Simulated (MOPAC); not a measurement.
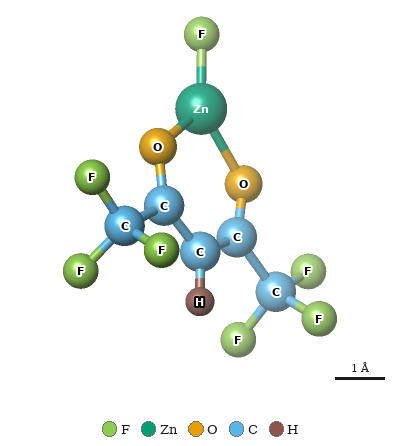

Figure 1. The input geometry (ball-and-stick view, seen at a tilt). Sticks mark near contacts.

**Geometry relaxation of C$_{5}$HF$_{7}$O$_{2}$Zn (charge +1) (part 1 of 4)**

The run: geometry relaxation of C$_{5}$HF$_{7}$O$_{2}$Zn, charge +1, multiplicity 2. Method and program: PM7-HH, unrestricted, dispersion built in (MOPAC 23.2.5).

The run did not end well. The starting geometry was optimised with PM7-HH.

### Input (job.mop)
```
GNORM=0.05 CYCLES=300 CHARGE=1 DISP PM7-HH AUX(PRECISION=6) THREADS=1
C5HF7O2Zn, PM7-HH

F 3.185579 1 1.937246 1 -1.947961 1
Zn 1.944222 1 1.179881 1 -1.205690 1
O 0.178099 1 1.766809 1 -0.824732 1
C -0.632627 1 1.022916 1 -0.238695 1
C -2.009155 1 1.710372 1 -0.034957 1
F -2.056227 1 2.943539 1 -0.518981 1
F -2.345448 1 1.809114 1 1.247004 1
F -3.001319 1 1.050071 1 -0.623076 1
C -0.441954 1 -0.275757 1 0.221259 1
C 0.762249 1 -0.956167 1 0.074981 1
C 0.891146 1 -2.404738 1 0.617163 1
F 0.678537 1 -2.480123 1 1.926888 1
F 2.087764 1 -2.936930 1 0.412047 1
F 0.020797 1 -3.238545 1 0.057222 1
O 1.818820 1 -0.560950 1 -0.455635 1
H -1.274569 1 -0.783661 1 0.719262 1
```

Machine: 1 thread of AMD EPYC (Zen 5), 64 GiB of memory available, shared host.

Command:
```bash
mopac job.mop
```

### The program's output
```
MOPAC v23.2.5
PM7-HH CALCULATION RESULTS

 *  PM7        - The PM7 Hamiltonian to be used
 *
 *
 *
 *                 CHARGE ON SYSTEM = +1
 *
 *
 *
 *  THREADS=1  - MULTI-THREADING NOT USED
 *  CYCLES=    - DO A MAXIMUM OF 300 STEPS
 *  GNORM      - EXIT WHEN GRADIENT NORM DROPS BELOW 0.050
 *  AUX        - OUTPUT AUXILIARY INFORMATION
 *  DISP       - PRINT DISPERSION AND HYDROGEN BOND ENERGIES
GNORM=0.05 CYCLES=300 CHARGE=1 DISP PM7-HH AUX(PRECISION=6) THREADS=1
 C5HF7O2Zn, PM7-HH

   ATOM   CHEMICAL          X               Y               Z
  NUMBER   SYMBOL      (ANGSTROMS)     (ANGSTROMS)     (ANGSTROMS)

     1       F          3.18557900  *   1.93724600  *  -1.94796100  *
     2      Zn          1.94422200  *   1.17988100  *  -1.20569000  *
     3       O          0.17809900  *   1.76680900  *  -0.82473200  *
     4       C         -0.63262700  *   1.02291600  *  -0.23869500  *
     5       C         -2.00915500  *   1.71037200  *  -0.03495700  *
     6       F         -2.05622700  *   2.94353900  *  -0.51898100  *
     7       F         -2.34544800  *   1.80911400  *   1.24700400  *
     8       F         -3.00131900  *   1.05007100  *  -0.62307600  *
     9       C         -0.44195400  *  -0.27575700  *   0.22125900  *
    10       C          0.76224900  *  -0.95616700  *   0.07498100  *
    11       C          0.89114600  *  -2.40473800  *   0.61716300  *
    12       F          0.67853700  *  -2.48012300  *   1.92688800  *
    13       F          2.08776400  *  -2.93693000  *   0.41204700  *
    14       F          0.02079700  *  -3.23854500  *   0.05722200  *
    15       O          1.81882000  *  -0.56095000  *  -0.45563500  *
    16       H         -1.27456900  *  -0.78366100  *   0.71926200  *

          CARTESIAN COORDINATES

    NO.       ATOM           X           Y           Z

     1         F          3.1856      1.9372     -1.9480
     2        Zn          1.9442      1.1799     -1.2057
     3         O          0.1781      1.7668     -0.8247
     4         C         -0.6326      1.0229     -0.2387
     5         C         -2.0092      1.7104     -0.0350
     6         F         -2.0562      2.9435     -0.5190
     7         F         -2.3454      1.8091      1.2470
     8         F         -3.0013      1.0501     -0.6231
     9         C         -0.4420     -0.2758      0.2213
    10         C          0.7622     -0.9562      0.0750
    11         C          0.8911     -2.4047      0.6172
    12         F          0.6785     -2.4801      1.9269
    13         F          2.0878     -2.9369      0.4120
    14         F          0.0208     -3.2385      0.0572
    15         O          1.8188     -0.5610     -0.4556
    16         H         -1.2746     -0.7837      0.7193

           Empirical Formula: C5 H O2 F7 Zn  =    16 atoms

      MOLECULAR POINT GROUP   :   C2v

          UHF CALCULATION, NO. OF ALPHA ELECTRONS =   42
                           NO. OF BETA  ELECTRONS =   41

          Geometry optimization using EF

          DIAGONAL MATRIX USED AS START HESSIAN
```

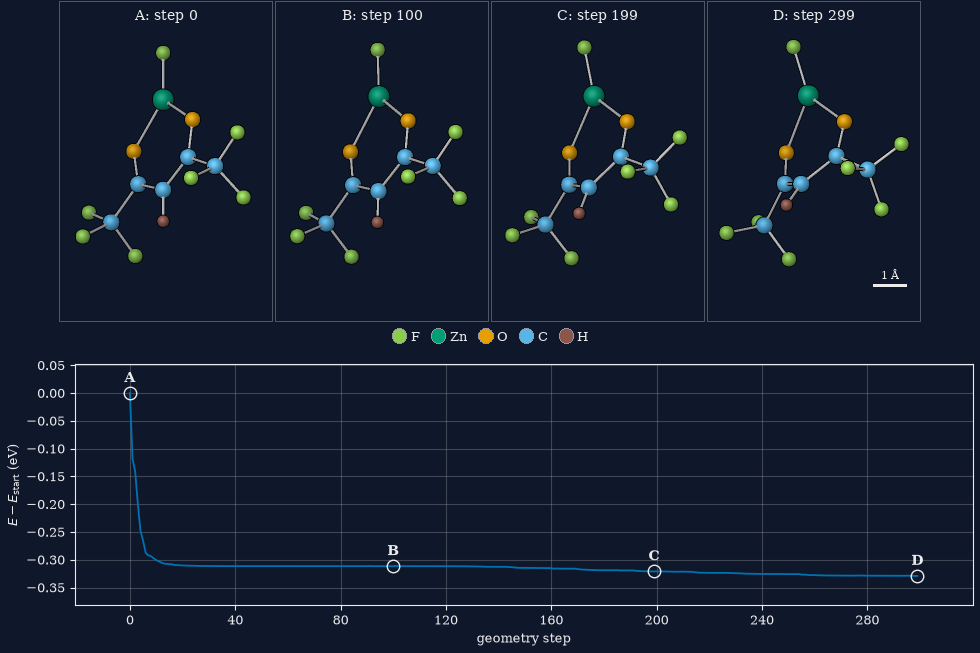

Figure 2. Frames of the relaxation (ball-and-stick view, seen at an oblique angle) above the curves, on which the letters mark them (steps are counted from 0).

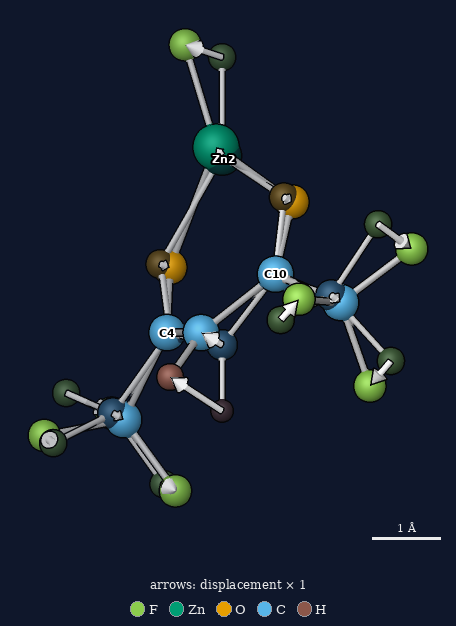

Figure 3. Start (faint) and end (solid) with the displacements as white arrows, at true length (ball-and-stick view, seen at an oblique angle). The two geometries are laid on each other by the best rigid fit. The relaxation stopped without meeting its thresholds, so the last structure isn't shown to be converged. The atom that moves furthest after the best rigid fit is H16 (1.03 Å). By element the largest moves are H 1.03 Å, F 0.79 Å, C 0.41 Å, O 0.18 Å, Zn 0.16 Å. Among the contacts that change: Zn2–O15 1.900 → 1.982 Å, C4–C9 1.391 → 1.451 Å, C10–O15 1.247 → 1.224 Å, F1–Zn2 1.633 → 1.618 Å. Among the angles that change: O3–Zn2–O15 98.2° → 91.0°, O3–C4–C9 128.6° → 124.3°, O3–C4–C5 112.0° → 115.9°. After 299 geometry steps the energy has fallen by 0.329 eV. The largest force component goes from 3.3 to 0.0084 eV/Å. (Atoms are counted from 1 in the order of the input.)

```
 CYCLE:     1 TIME:   0.012 TIME LEFT:  2.00D  GRAD.:   137.975 HEAT: -174.7413
 CYCLE:     2 TIME:   0.008 TIME LEFT:  2.00D  GRAD.:   139.155 HEAT: -177.4710
 CYCLE:     3 TIME:   0.008 TIME LEFT:  2.00D  GRAD.:   113.777 HEAT: -177.9900
 CYCLE:     4 TIME:   0.004 TIME LEFT:  2.00D  GRAD.:    83.020 HEAT: -179.3284
 CYCLE:     5 TIME:   0.012 TIME LEFT:  2.00D  GRAD.:    61.116 HEAT: -180.4500
 CYCLE:     6 TIME:   0.004 TIME LEFT:  2.00D  GRAD.:    49.230 HEAT: -180.8653
 CYCLE:     7 TIME:   0.012 TIME LEFT:  2.00D  GRAD.:    20.200 HEAT: -181.3734
 CYCLE:     8 TIME:   0.008 TIME LEFT:  2.00D  GRAD.:    16.908 HEAT: -181.4786
 CYCLE:     9 TIME:   0.004 TIME LEFT:  2.00D  GRAD.:    22.419 HEAT: -181.5122
 CYCLE:    10 TIME:   0.004 TIME LEFT:  2.00D  GRAD.:    20.837 HEAT: -181.5982
 CYCLE:    11 TIME:   0.008 TIME LEFT:  2.00D  GRAD.:     9.924 HEAT: -181.6769
 CYCLE:    12 TIME:   0.004 TIME LEFT:  2.00D  GRAD.:     9.646 HEAT: -181.7244
 CYCLE:    13 TIME:   0.008 TIME LEFT:  2.00D  GRAD.:     9.627 HEAT: -181.7830
 CYCLE:    14 TIME:   0.004 TIME LEFT:  2.00D  GRAD.:    13.239 HEAT: -181.8186
 CYCLE:    15 TIME:   0.008 TIME LEFT:  2.00D  GRAD.:    12.802 HEAT: -181.8309
 CYCLE:    16 TIME:   0.004 TIME LEFT:  2.00D  GRAD.:    10.152 HEAT: -181.8462
 CYCLE:    17 TIME:   0.004 TIME LEFT:  2.00D  GRAD.:    11.226 HEAT: -181.8481
 CYCLE:    18 TIME:   0.004 TIME LEFT:  2.00D  GRAD.:     3.720 HEAT: -181.8781
 CYCLE:    19 TIME:   0.004 TIME LEFT:  2.00D  GRAD.:     4.068 HEAT: -181.8819
 CYCLE:    20 TIME:   0.004 TIME LEFT:  2.00D  GRAD.:     3.406 HEAT: -181.8884
 CYCLE:    21 TIME:   0.008 TIME LEFT:  2.00D  GRAD.:     1.950 HEAT: -181.8959
 CYCLE:    22 TIME:   0.004 TIME LEFT:  2.00D  GRAD.:     2.822 HEAT: -181.9023
 CYCLE:    23 TIME:   0.004 TIME LEFT:  2.00D  GRAD.:     1.686 HEAT: -181.9053
 CYCLE:    24 TIME:   0.004 TIME LEFT:  2.00D  GRAD.:     1.000 HEAT: -181.9070
 CYCLE:    25 TIME:   0.008 TIME LEFT:  2.00D  GRAD.:     1.410 HEAT: -181.9097
 CYCLE:    26 TIME:   0.004 TIME LEFT:  2.00D  GRAD.:     1.674 HEAT: -181.9126
 CYCLE:    27 TIME:   0.004 TIME LEFT:  2.00D  GRAD.:     1.370 HEAT: -181.9165
 CYCLE:    28 TIME:   0.004 TIME LEFT:  2.00D  GRAD.:     1.008 HEAT: -181.9182
 CYCLE:    29 TIME:   0.008 TIME LEFT:  2.00D  GRAD.:     0.887 HEAT: -181.9203
 CYCLE:    30 TIME:   0.004 TIME LEFT:  2.00D  GRAD.:     0.747 HEAT: -181.9211
 CYCLE:    31 TIME:   0.004 TIME LEFT:  2.00D  GRAD.:     0.761 HEAT: -181.9226
 CYCLE:    32 TIME:   0.008 TIME LEFT:  2.00D  GRAD.:     0.504 HEAT: -181.9232
 CYCLE:    33 TIME:   0.004 TIME LEFT:  2.00D  GRAD.:     0.219 HEAT: -181.9237
 CYCLE:    34 TIME:   0.004 TIME LEFT:  2.00D  GRAD.:     0.214 HEAT: -181.9238
 CYCLE:    35 TIME:   0.008 TIME LEFT:  2.00D  GRAD.:     0.266 HEAT: -181.9238
 CYCLE:    36 TIME:   0.004 TIME LEFT:  2.00D  GRAD.:     0.175 HEAT: -181.9240
 CYCLE:    37 TIME:   0.004 TIME LEFT:  2.00D  GRAD.:     0.291 HEAT: -181.9233
 CYCLE:    38 TIME:   0.008 TIME LEFT:  2.00D  GRAD.:     0.128 HEAT: -181.9240
 CYCLE:    39 TIME:   0.004 TIME LEFT:  2.00D  GRAD.:     0.129 HEAT: -181.9241
 CYCLE:    40 TIME:   0.004 TIME LEFT:  2.00D  GRAD.:     0.192 HEAT: -181.9240
 CYCLE:    41 TIME:   0.004 TIME LEFT:  2.00D  GRAD.:     0.166 HEAT: -181.9241
 CYCLE:    42 TIME:   0.008 TIME LEFT:  2.00D  GRAD.:     0.418 HEAT: -181.9229
 CYCLE:    43 TIME:   0.004 TIME LEFT:  2.00D  GRAD.:     0.124 HEAT: -181.9243
 CYCLE:    44 TIME:   0.004 TIME LEFT:  2.00D  GRAD.:     0.097 HEAT: -181.9243
 CYCLE:    45 TIME:   0.004 TIME LEFT:  2.00D  GRAD.:     0.100 HEAT: -181.9243
 CYCLE:    46 TIME:   0.008 TIME LEFT:  2.00D  GRAD.:     0.188 HEAT: -181.9243
 CYCLE:    47 TIME:   0.004 TIME LEFT:  2.00D  GRAD.:     0.175 HEAT: -181.9244
 CYCLE:    48 TIME:   0.004 TIME LEFT:  2.00D  GRAD.:     0.241 HEAT: -181.9242
 CYCLE:    49 TIME:   0.008 TIME LEFT:  2.00D  GRAD.:     0.131 HEAT: -181.9246
 CYCLE:    50 TIME:   0.004 TIME LEFT:  2.00D  GRAD.:     0.141 HEAT: -181.9246
 CYCLE:    51 TIME:   0.004 TIME LEFT:  2.00D  GRAD.:     0.128 HEAT: -181.9247
 CYCLE:    52 TIME:   0.008 TIME LEFT:  2.00D  GRAD.:     0.376 HEAT: -181.9237
 CYCLE:    53 TIME:   0.004 TIME LEFT:  2.00D  GRAD.:     0.118 HEAT: -181.9249
 CYCLE:    54 TIME:   0.004 TIME LEFT:  2.00D  GRAD.:     0.109 HEAT: -181.9247
 CYCLE:    55 TIME:   0.008 TIME LEFT:  2.00D  GRAD.:     0.108 HEAT: -181.9248
 CYCLE:    56 TIME:   0.004 TIME LEFT:  2.00D  GRAD.:     0.286 HEAT: -181.9248
 CYCLE:    57 TIME:   0.004 TIME LEFT:  2.00D  GRAD.:     0.118 HEAT: -181.9249
 CYCLE:    58 TIME:   0.004 TIME LEFT:  2.00D  GRAD.:     0.111 HEAT: -181.9250
 CYCLE:    59 TIME:   0.004 TIME LEFT:  2.00D  GRAD.:     0.099 HEAT: -181.9250
 CYCLE:    60 TIME:   0.008 TIME LEFT:  2.00D  GRAD.:     0.090 HEAT: -181.9250
 CYCLE:    61 TIME:   0.004 TIME LEFT:  2.00D  GRAD.:     0.067 HEAT: -181.9250
 CYCLE:    62 TIME:   0.004 TIME LEFT:  2.00D  GRAD.:     0.216 HEAT: -181.9248
 CYCLE:    63 TIME:   0.008 TIME LEFT:  2.00D  GRAD.:     0.064 HEAT: -181.9251
 CYCLE:    64 TIME:   0.004 TIME LEFT:  2.00D  GRAD.:     0.059 HEAT: -181.9250
 CYCLE:    65 TIME:   0.004 TIME LEFT:  2.00D  GRAD.:     0.071 HEAT: -181.9250
 CYCLE:    66 TIME:   0.008 TIME LEFT:  2.00D  GRAD.:     0.084 HEAT: -181.9250
 NUMERICAL PROBLEMS IN BRACKETING LAMBDA  -242671.04653245086       -242671046.53245085       -242671.04653269352        214991035.79653239        232205.99458125644
  GOING FOR FIXED STEP SIZE....
 NUMERICAL PROBLEMS IN BRACKETING LAMBDA  -242671.04653245086       -242671046.53245085       -242671.04653269352        214991035.79653239        232205.99458125644
  GOING FOR FIXED STEP SIZE....
 NUMERICAL PROBLEMS IN BRACKETING LAMBDA  -242671.04653245086       -242671046.53245085       -242671.04653269352        214991035.79653239        232205.99458125644
  GOING FOR FIXED STEP SIZE....
 NUMERICAL PROBLEMS IN BRACKETING LAMBDA  -242671.04653245086       -242671046.53245085       -242671.04653269352        214991035.79653239        232205.99458125644
  GOING FOR FIXED STEP SIZE....
 NUMERICAL PROBLEMS IN BRACKETING LAMBDA  -242671.04653245086       -242671046.53245085       -242671.04653269352        214991035.79653239        232205.99458125644
  GOING FOR FIXED STEP SIZE....
 NUMERICAL PROBLEMS IN BRACKETING LAMBDA  -242671.04653245086       -242671046.53245085       -242671.04653269352        214991035.79653239        232205.99458125644
  GOING FOR FIXED STEP SIZE....
 NUMERICAL PROBLEMS IN BRACKETING LAMBDA  -242671.04653245086       -242671046.53245085       -242671.04653269352        214991035.79653239        232205.99458125644
  GOING FOR FIXED STEP SIZE....
 CYCLE:    67 TIME:   0.031 TIME LEFT:  2.00D  GRAD.:     0.275 HEAT: -181.9250
 CYCLE:    68 TIME:   0.004 TIME LEFT:  2.00D  GRAD.:     0.213 HEAT: -181.9251
 CYCLE:    69 TIME:   0.008 TIME LEFT:  2.00D  GRAD.:     0.943 HEAT: -181.9247
 CYCLE:    70 TIME:   0.004 TIME LEFT:  2.00D  GRAD.:     0.172 HEAT: -181.9253
 CYCLE:    71 TIME:   0.004 TIME LEFT:  2.00D  GRAD.:     0.178 HEAT: -181.9253
 CYCLE:    72 TIME:   0.008 TIME LEFT:  2.00D  GRAD.:     0.193 HEAT: -181.9254
 CYCLE:    73 TIME:   0.004 TIME LEFT:  2.00D  GRAD.:     0.178 HEAT: -181.9255
 CYCLE:    74 TIME:   0.004 TIME LEFT:  2.00D  GRAD.:     0.121 HEAT: -181.9256
 CYCLE:    75 TIME:   0.008 TIME LEFT:  2.00D  GRAD.:     0.195 HEAT: -181.9256
 CYCLE:    76 TIME:   0.004 TIME LEFT:  2.00D  GRAD.:     0.104 HEAT: -181.9256
[... 214 lines of further cycles ...]
 CYCLE:   291 TIME:   0.004 TIME LEFT:  2.00D  GRAD.:     0.460 HEAT: -182.3244
 CYCLE:   292 TIME:   0.008 TIME LEFT:  2.00D  GRAD.:     0.672 HEAT: -182.3239
 CYCLE:   293 TIME:   0.004 TIME LEFT:  2.00D  GRAD.:     0.280 HEAT: -182.3248
 CYCLE:   294 TIME:   0.008 TIME LEFT:  2.00D  GRAD.:     0.342 HEAT: -182.3247
 CYCLE:   295 TIME:   0.004 TIME LEFT:  2.00D  GRAD.:     0.250 HEAT: -182.3254
 CYCLE:   296 TIME:   0.012 TIME LEFT:  2.00D  GRAD.:     5.391 HEAT: -182.3187
 CYCLE:   297 TIME:   0.008 TIME LEFT:  2.00D  GRAD.:     3.360 HEAT: -182.3260
 CYCLE:   298 TIME:   0.004 TIME LEFT:  2.00D  GRAD.:     2.598 HEAT: -182.3298
 CYCLE:   299 TIME:   0.004 TIME LEFT:  2.00D  GRAD.:     0.751 HEAT: -182.3322
 CYCLE:   300 TIME:   0.008 TIME LEFT:  2.00D  GRAD.:     0.476 HEAT: -182.3325

          EXCESS NUMBER OF OPTIMIZATION CYCLES

          CURRENT VALUE OF GRADIENT NORM =    0.526193

          CURRENT VALUE OF GEOMETRY

 GNORM=0.05 CYCLES=300 CHARGE=1 DISP PM7-HH AUX(PRECISION=6) THREADS=1
 C5HF7O2Zn, PM7-HH

  F     3.38644479 +1   2.15994194 +1  -1.39503703 +1
 Zn     2.05558453 +1   1.26249424 +1  -1.19009779 +1
  O     0.13451405 +1   1.69272924 +1  -0.95825696 +1
  C    -0.61351314 +1   1.09064000 +1  -0.19899791 +1
  C    -2.07296542 +1   1.63072469 +1  -0.11049174 +1
  F    -2.32256804 +1   2.51125412 +1  -1.06287590 +1
  F    -2.28433428 +1   2.21773303 +1   1.05794494 +1
  F    -2.95037365 +1   0.64499742 +1  -0.22740389 +1
  C    -0.22175932 +1  -0.06249508 +1   0.58997413 +1
  C     0.82325687 +1  -0.95214896 +1   0.11932692 +1
  C     0.80658148 +1  -2.45523568 +1   0.53152273 +1
  F     1.07679862 +1  -2.58970959 +1   1.82122626 +1
  F     1.69772306 +1  -3.15455644 +1  -0.14789501 +1
  F    -0.38474046 +1  -2.99270273 +1   0.31343423 +1
  O     1.74748969 +1  -0.60661701 +1  -0.60542011 +1
  H    -0.71541169 +1  -0.25868181 +1   1.55706495 +1

 *                                                                            *
 *     Error and normal termination messages reported in this calculation     *
 *                                                                            *
 * EXCESS NUMBER OF OPTIMIZATION CYCLES                                       *
 * JOB ENDED NORMALLY                                                         *
 *                                                                            *

 TOTAL JOB TIME:             1.72 SECONDS

 == MOPAC DONE ==
```

### Trajectory as extended XYZ (Å, eV, eV/Å), 50 of the 300 frames kept, from step=0 to step=299
```
16
Properties=species:S:1:pos:R:3:forces:R:3 step=0 energy=-7.57750
F     3.1856    1.9372   -1.9480   -0.2420  -0.1478   0.1453
Zn    1.9442    1.1799   -1.2057    1.1435   0.6979  -0.6837
O     0.1781    1.7668   -0.8247   -0.8472  -0.5973   0.5407
C    -0.6326    1.0229   -0.2387   -0.4189   3.3164  -1.1983
C    -2.0092    1.7104   -0.0350   -0.9092   0.4922   0.1179
F    -2.0562    2.9435   -0.5190    0.2638  -0.1800  -0.0207
F    -2.3454    1.8091    1.2470    0.2500  -0.1488  -0.0649
F    -3.0013    1.0501   -0.6231    0.2728  -0.1239  -0.0059
C    -0.4420   -0.2758    0.2213   -1.1553  -0.7057   0.6916
C     0.7622   -0.9562    0.0750    3.0986  -1.6810  -0.4039
C     0.8911   -2.4047    0.6172    0.1239  -0.9724   0.3495
F     0.6785   -2.4801    1.9269   -0.0415   0.2654  -0.1304
F     2.0878   -2.9369    0.4120   -0.0728   0.2958  -0.0956
F     0.0208   -3.2385    0.0572   -0.0192   0.2907  -0.0716
O     1.8188   -0.5609   -0.4556   -0.9257  -0.4839   0.5189
H    -1.2746   -0.7837    0.7193   -0.5208  -0.3175   0.3109
16
Properties=species:S:1:pos:R:3:forces:R:3 step=6 energy=-7.86509
F     3.1994    1.9536   -1.9633    0.1459   0.0827  -0.0899
Zn    1.9766    1.2061   -1.2357    0.1666   0.0531  -0.0617
O     0.1673    1.7692   -0.8067   -0.0597  -0.0972   0.0409
C    -0.6631    1.0669   -0.2426    0.0930  -0.1001   0.0231
C    -2.0466    1.7354   -0.0316   -0.1968   0.2572  -0.0333
F    -2.0623    2.9644   -0.5269   -0.0919  -0.2089   0.1363
F    -2.3457    1.8014    1.2592   -0.0172   0.0437  -0.1298
F    -3.0009    1.0372   -0.6318    0.0129   0.0824   0.0475
C    -0.4616   -0.2881    0.2332    0.2466   0.0232  -0.0503
C     0.7957   -1.0062    0.0866   -0.2785   0.2751  -0.0138
C     0.8995   -2.4483    0.6358   -0.1181  -0.3459  -0.0905
F     0.6696   -2.4808    1.9391   -0.0152  -0.0409   0.0582
F     2.0977   -2.9563    0.4172    0.1058  -0.1197   0.0321
F     0.0103   -3.2420    0.0473    0.1207   0.0944   0.1258
O     1.8099   -0.5736   -0.4418    0.0160   0.0574  -0.0418
H    -1.2924   -0.7970    0.7447   -0.1299  -0.0563   0.0472
```
